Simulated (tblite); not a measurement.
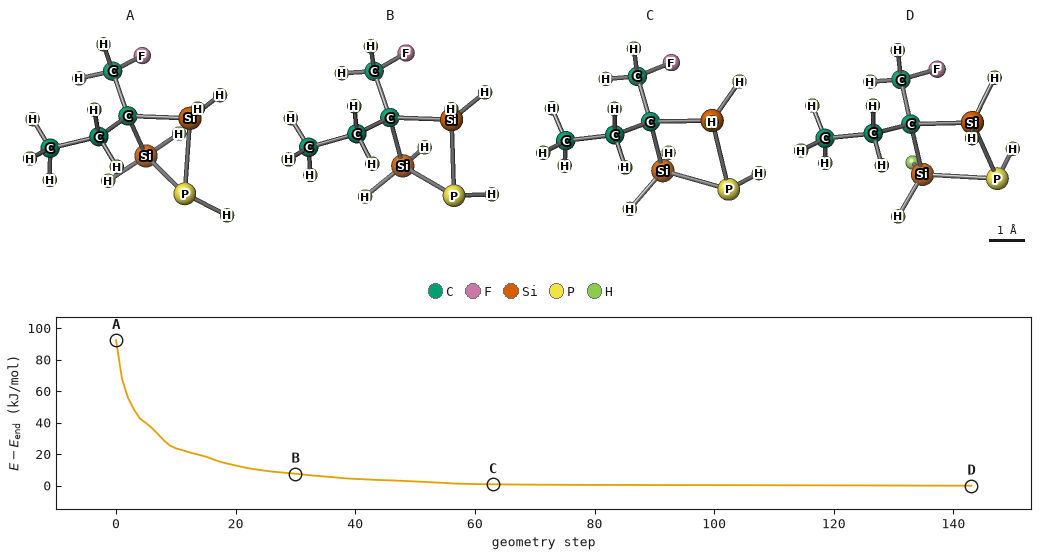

Frames of a relaxation of C4H12FPSi2, marked on the history of the run. A ball-and-stick model, seen at a tilt.

All numbers below come from tblite, GFN2-xTB geometry optimisation, gas phase. 

**Describe the path.**

The energy falls by 92.5 kJ/mol in 143 geometry steps. The largest move after the best rigid fit is that of an H atom, 2.35 Å. Largest moves by element: H 2.35 Å, P 1.29 Å, F 0.59 Å, Si 0.58 Å, C 0.35 Å. Some distances before and after: Si–Si 2.547 → 2.886 Å, C–Si 1.867 → 1.940 Å, C–Si 1.885 → 1.943 Å, H–P 1.438 → 1.381 Å. Among the angles between lasting bonds that change: Si–P–H 116.3° → 95.2°, Si–P–H 114.5° → 95.0°, Si–C–Si 85.5° → 96.0°. Among other motions, torsion angles change about C–Si by about 55°, P–Si by about 50°, P–Si by about 50°. From step 0 to 30: an H atom moves most (0.79 Å), energy −84.9 kJ/mol. From step 30 to 63: an H atom moves most (0.77 Å), energy −6.72 kJ/mol. From step 63 to 143: an H atom moves most (0.80 Å), energy −0.87 kJ/mol.

```
step  E − E(0), kJ/mol
   0              0.00
   1            -24.75
   2            -36.71
   3            -44.09
   4            -49.89
   5            -52.73
   6            -55.86
   7            -59.68
   8            -63.75
   9            -66.97
  10            -68.78
  17            -76.81
  24            -82.50
  31            -85.31
  38            -87.71
  45            -88.99
  52            -90.15
  59            -91.39
  66            -91.75
  73            -91.90
  80            -92.03
  87            -92.09
  94            -92.12
 101            -92.15
 108            -92.19
 115            -92.22
 122            -92.29
 129            -92.39
 136            -92.45
 143            -92.49
```

Time and hardware: a run of the GFN2-xTB geometry optimisation behind this (20 atoms in its input) took 2.4 s of wall time on one thread of Arm Neoverse N1, with a peak memory of 0.18 GiB. The host was shared with other jobs.
